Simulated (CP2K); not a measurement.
# TiO2 (SMILES [O]=[Ti]=[O]) at PBE0/TZV2P-MOLOPT-PBE0-GTH (core potential)

Aim: the vertical singlet–triplet gap of TiO2 at PBE0/TZV2P-MOLOPT-PBE0-GTH (core potential), from 2 runs. 

Program for the calculation: CP2K 2026.2.

1 further run of the same task is left out (set aside as unsound or not needed).

### 1 Starting point

TiO2: 3 atoms, total charge 0, spin state singlet. SMILES: `[O]=[Ti]=[O]`. Geometry: relaxed at PBE0-D4/def2-TZVP.

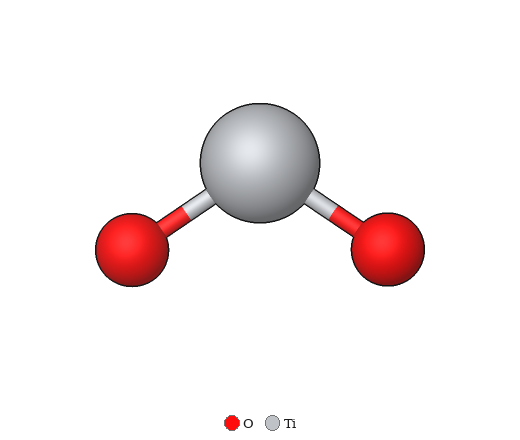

The structure, seen from a chosen angle (oxygen red, titanium light grey).

### 2 A single-point energy at PBE0/TZV2P-MOLOPT-PBE0-GTH (core potential)

File run.inp:

```
&GLOBAL
 PROJECT run
 RUN_TYPE ENERGY
 PRINT_LEVEL MEDIUM
&END GLOBAL

&FORCE_EVAL
 METHOD QS
 &DFT
  BASIS_SET_FILE_NAME BASIS_MOLOPT_UZH
  BASIS_SET_FILE_NAME BASIS_ADMM_UZH
  POTENTIAL_FILE_NAME POTENTIAL_UZH
  CHARGE 0
  MULTIPLICITY 1
  &QS
   METHOD GPW
   EPS_DEFAULT 1.0E-10
  &END QS
  &MGRID
   CUTOFF 400
   REL_CUTOFF 50
   NGRIDS 4
  &END MGRID
  &POISSON
   PERIODIC NONE
   POISSON_SOLVER MULTIPOLE
  &END POISSON
  &SCF
   SCF_GUESS ATOMIC
   EPS_SCF 1.0E-06
   MAX_SCF 40
   &OT ON
    MINIMIZER DIIS
    PRECONDITIONER FULL_SINGLE_INVERSE
   &END OT
   &OUTER_SCF
    EPS_SCF 1.0E-06
    MAX_SCF 5
   &END OUTER_SCF
  &END SCF
  &XC
   &XC_FUNCTIONAL
    &PBE
     SCALE_X 0.75
     SCALE_C 1.0
    &END PBE
   &END XC_FUNCTIONAL
   &HF
    FRACTION 0.25
    &SCREENING
     EPS_SCHWARZ 1.0E-09
     SCREEN_ON_INITIAL_P F
    &END SCREENING
    &INTERACTION_POTENTIAL
     POTENTIAL_TYPE COULOMB
    &END INTERACTION_POTENTIAL
    &MEMORY
     MAX_MEMORY 1050
    &END MEMORY
   &END HF
  &END XC
  &AUXILIARY_DENSITY_MATRIX_METHOD
   ADMM_TYPE ADMMS
   EXCH_CORRECTION_FUNC PBEX
  &END AUXILIARY_DENSITY_MATRIX_METHOD
  ! extra output
  &PRINT
   &MOMENTS
    PERIODIC F
    REFERENCE COM
    MAX_MOMENT 1
   &END MOMENTS
   &MO_CUBES
    NLUMO 5
    NHOMO -1
    WRITE_CUBE F
   &END MO_CUBES
   &HIRSHFELD OFF
   &END HIRSHFELD
  &END PRINT
 &END DFT
 ! structure
 &SUBSYS
  &CELL
   ABC [angstrom] 9 8.4 8.2
   PERIODIC NONE
  &END CELL
  &COORD
   O      0.921000     0.928800     0.444600
   Ti     0.135000    -0.492000     0.331600
   O     -1.056100    -0.436800    -0.776200
  &END COORD
  &TOPOLOGY
   &CENTER_COORDINATES
   &END CENTER_COORDINATES
  &END TOPOLOGY
  &KIND O
   BASIS_SET ORB TZV2P-MOLOPT-PBE0-GTH-q6
   BASIS_SET AUX_FIT admm-tzp-q6
   POTENTIAL GTH-PBE0-q6
  &END KIND
  &KIND Ti
   BASIS_SET ORB TZV2P-MOLOPT-PBE0-GTH-q12
   BASIS_SET AUX_FIT admm-tzp-q12
   POTENTIAL GTH-PBE0-q12
  &END KIND
 &END SUBSYS
&END FORCE_EVAL
```

On the command line:

```
$ OMP_NUM_THREADS=1 cp2k.psmp run.inp > run.out
```

Output:

```text
CP2K| version string:                                       CP2K version 2026.2
[...]
 GLOBAL| Method name                                                        CP2K
[...]
 GLOBAL| Run type                                                         ENERGY
[...]
 DFT| Spin restricted Kohn-Sham (RKS) calculation                            RKS
 DFT| Multiplicity                                                             1
[...]
 DFT| Charge                                                                   0
[...]
 FUNCTIONAL| PBE:
 QS| Method:                                                                 GPW
[...]
 QS| Density cutoff [a.u.]:                                                200.0
[...]
 QS| Relative density cutoff [a.u.]:                                        25.0
[...]
                             - Atoms:                                          3
[...]
                             - Spherical basis functions:                     95
[...]
 Number of electrons:                                                         24
[...]
     1 OT DIIS     0.80E-01    3.1     0.19024650       -86.7177766233 -8.67E+01
[...]
    19 OT DIIS     0.80E-01    1.6     0.00000077       -89.4007084885 -1.03E-10
  *** SCF run converged in    19 steps ***
[...]
  Overlap energy of the core charge distribution:               0.00000000056120
  Self energy of the core charge distribution:               -189.03805473676383
  Core Hamiltonian energy:                                     49.96684823122651
  Hartree energy:                                              63.81800371193038
  Exchange-correlation energy:                                -10.88479205185924
  Hartree-Fock Exchange energy:                                -3.26271364363938
  Total energy:                                               -89.40070848854437
[...]
                     Mulliken Population Analysis
 #  Atom  Element  Kind  Atomic population                           Net charge
       1     O        1          6.597757                             -0.597757
       2     Ti       2         10.805716                              1.194284
       3     O        1          6.596526                             -0.596526
 # Total charge                             24.000000                 -0.000000
[...]
  Dipole moment [Debye]
    X=  0.1515047E+01 Y= -0.5547305E+01 Z=  0.3747099E+01  Total=      6.8635783
[...]
 HOMO - LUMO gap [eV] :    4.441290
 ENERGY| Total FORCE_EVAL ( QS ) energy [hartree]            -89.400708488544367
[...]
```

Run time: 100 s. Hardware: 1 thread of Arm Neoverse V1, shared host; peak memory 0.69 GiB.

### 3 The triplet at the same level

File molecule.xyz:

```xyz
3

O      0.921000     0.928800     0.444600
Ti     0.135000    -0.492000     0.331600
O     -1.056100    -0.436800    -0.776200
```

File job.inp:

```
&GLOBAL
   PROJECT_NAME job
   RUN_TYPE ENERGY
   PRINT_LEVEL MEDIUM
&END GLOBAL

&FORCE_EVAL
   METHOD QS
   &DFT
      BASIS_SET_FILE_NAME BASIS_MOLOPT_UZH
      BASIS_SET_FILE_NAME BASIS_ADMM_UZH
      POTENTIAL_FILE_NAME POTENTIAL_UZH
      MULTIPLICITY 3
      UKS T
      &QS
         METHOD GPW
         EPS_DEFAULT 1.0E-10
      &END QS
      &MGRID
         CUTOFF 400
         REL_CUTOFF 50
         NGRIDS 4
      &END MGRID
      &POISSON
         PERIODIC NONE
         POISSON_SOLVER MULTIPOLE
      &END POISSON
      &SCF
         SCF_GUESS ATOMIC
         EPS_SCF 1.0E-06
         MAX_SCF 40
         &OT
            MINIMIZER DIIS
            PRECONDITIONER FULL_ALL
         &END OT
         &OUTER_SCF
            EPS_SCF 1.0E-06
            MAX_SCF 8
         &END OUTER_SCF
      &END SCF
      &XC
         &XC_FUNCTIONAL
            &PBE
               SCALE_X 0.75
               SCALE_C 1.0
            &END PBE
         &END XC_FUNCTIONAL
         &HF
            FRACTION 0.25
            &SCREENING
               EPS_SCHWARZ 1.0E-09
            &END SCREENING
            &MEMORY
               MAX_MEMORY 1050
            &END MEMORY
         &END HF
      &END XC
      &AUXILIARY_DENSITY_MATRIX_METHOD
         ADMM_TYPE ADMMS
         EXCH_CORRECTION_FUNC PBEX
      &END AUXILIARY_DENSITY_MATRIX_METHOD
      &PRINT
         &MOMENTS
            PERIODIC F
            REFERENCE COM
            MAX_MOMENT 1
         &END MOMENTS
         &MO_CUBES
            NLUMO 5
            NHOMO -1
            WRITE_CUBE F
         &END MO_CUBES
         &HIRSHFELD OFF
         &END HIRSHFELD
      &END PRINT
   &END DFT
   &SUBSYS
      &CELL
         ABC 9 8.4 8.2
         PERIODIC NONE
      &END CELL
      &TOPOLOGY
         COORD_FILE_NAME molecule.xyz
         COORD_FILE_FORMAT XYZ
         &CENTER_COORDINATES
         &END CENTER_COORDINATES
      &END TOPOLOGY
      &KIND O
         BASIS_SET ORB TZV2P-MOLOPT-PBE0-GTH-q6
         BASIS_SET AUX_FIT admm-tzp-q6
         POTENTIAL GTH-PBE0-q6
      &END KIND
      &KIND Ti
         BASIS_SET ORB TZV2P-MOLOPT-PBE0-GTH-q12
         BASIS_SET AUX_FIT admm-tzp-q12
         POTENTIAL GTH-PBE0-q12
      &END KIND
   &END SUBSYS
&END FORCE_EVAL
```

On the command line:

```
$ OMP_NUM_THREADS=1 cp2k.psmp job.inp > job.out
```

Output (excerpt; [...] marks lines left out):

```text
CP2K| version string:                                       CP2K version 2026.2
[...]
 GLOBAL| Method name                                                        CP2K
[...]
 GLOBAL| Run type                                                         ENERGY
[...]
 DFT| Spin unrestricted (spin-polarized) Kohn-Sham calculation               UKS
 DFT| Multiplicity                                                             3
[...]
 DFT| Charge                                                                   0
[...]
 FUNCTIONAL| PBE:
 QS| Method:                                                                 GPW
[...]
 QS| Density cutoff [a.u.]:                                                200.0
[...]
 QS| Relative density cutoff [a.u.]:                                        25.0
[...]
                             - Atoms:                                          3
[...]
                             - Spherical basis functions:                     95
[...]
 Number of electrons:                                                         13
[...]
     1 OT DIIS     0.15E+00    5.8     0.08108177       -86.8849281644 -8.69E+01
[...]
    16 OT DIIS     0.15E+00    4.2     0.00000079       -89.3187669666 -1.67E-09
  *** SCF run converged in    16 steps ***
[...]
  Overlap energy of the core charge distribution:               0.00000000056120
  Self energy of the core charge distribution:               -189.03805473676383
  Core Hamiltonian energy:                                     49.91292886023206
  Hartree energy:                                              63.87594268508129
  Exchange-correlation energy:                                -10.82213181732463
  Hartree-Fock Exchange energy:                                -3.24745195838866
  Total energy:                                               -89.31876696660257
[...]
                     Mulliken Population Analysis
 #  Atom  Element  Kind  Atomic population (alpha,beta) Net charge  Spin moment
       1     O        1         3.511005     2.937300    -0.448305     0.573705
       2     Ti       2         5.978383     5.127923     0.893694     0.850460
       3     O        1         3.510612     2.934777    -0.445390     0.575835
[...]
  Dipole moment [Debye]
    X=  0.8947782E+00 Y= -0.3326512E+01 Z=  0.2252148E+01  Total=      4.1156382
[...]
 HOMO - LUMO gap [eV] :    4.045392
 ENERGY| Total FORCE_EVAL ( QS ) energy [hartree]            -89.318766966602567
[...]
```

It took 4.1 min on 1 thread of Arm Neoverse V1, shared host; peak memory 0.9 GiB.

### 4 Outcome

Level: PBE0/TZV2P-MOLOPT-PBE0-GTH (core potential).

| quantity | value |
| --- | --- |
| singlet: total energy | -89.40071 Eh |
| singlet: dipole moment | 6.86 D |
| singlet: HOMO energy | -7.11 eV |
| singlet: LUMO energy | -2.66 eV |
| singlet: HOMO–LUMO gap | 4.44 eV |
| triplet: total energy | -89.31877 Eh |
| triplet: dipole moment | 4.12 D |
| triplet: HOMO energy (highest over α and β) | -5.24 eV |
| triplet: LUMO energy (lowest over α and β) | -5.14 eV |
| triplet: ⟨S²⟩ | 2.033 |
| vertical energy of the triplet above the singlet | 2.230 eV |

What this shows: At this shape the triplet lies 2.23 eV (215 kJ/mol) above the singlet.
